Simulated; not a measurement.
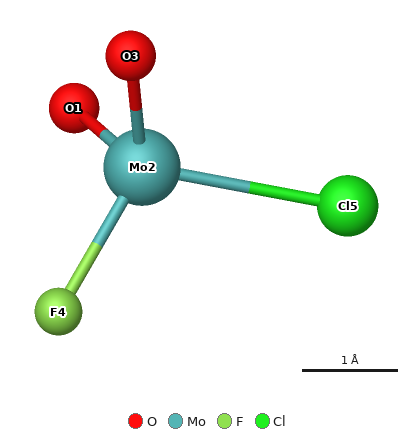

*The input geometry (ball-and-stick view, seen at a tilt; atoms are numbered from 1 in the order of the input). Sticks mark near contacts.*

Bond lengths as drawn: Cl–Mo 2.24 Å, F–Mo 1.84 Å and Mo–O 1.66 Å.

## MoClO2F: single-point calculation

- system: MoClO2F, SMILES [O]=[Mo](=[O])([F])[Cl]
- method: RKS BHLYP-d3bjatm/STO-3G

The geometry comes from this level: PBE0-D4/def2-TZVP.

### The input
```yaml
crystal:
  periodic: [false, false, false]
  atoms:
    - {symbol: O, position_ang: [-0.550499, -0.162399, 1.591086]}
    - {symbol: Mo, position_ang: [0.006268, -0.103759, 0.025437]}
    - {symbol: O, position_ang: [1.496361, -0.841528, 0.023675]}
    - {symbol: F, position_ang: [-1.144242, -1.004011, -1.086958]}
    - {symbol: Cl, position_ang: [0.242013, 2.037996, -0.594639]}
basis:
  gaussian: {orbitals: STO-3G}
hamiltonian: {xc: {name: BHLYP}, dispersion: d3bjatm}
kpoints: {mp_grid: {grid: [2, 2, 2]}}
output: {forces: true}
```

Hardware: 4 threads of Arm Neoverse V1, 23 GiB of memory available, shared host.

Launch command:
```bash
dft run in.yaml --threads 4 --pin off --events-out ev --progress --plain --max-ram 10444MiB
```

### What the program printed
```
Error: invalid value for `basis.gaussian`: such a run doesn't read kpoints; remove what it names
```

### Outcome

- outcome: refused by the program

### What went wrong

The input was spoiled on purpose: key. The program refused the input: “invalid value for `basis.gaussian`: such a run doesn't read kpoints; remove what it names”

Time and hardware: the run behind this (5 atoms in its input) lasted 0.05 s of wall time on 4 threads of Arm Neoverse V1. The machine was shared, and the program was a development build.
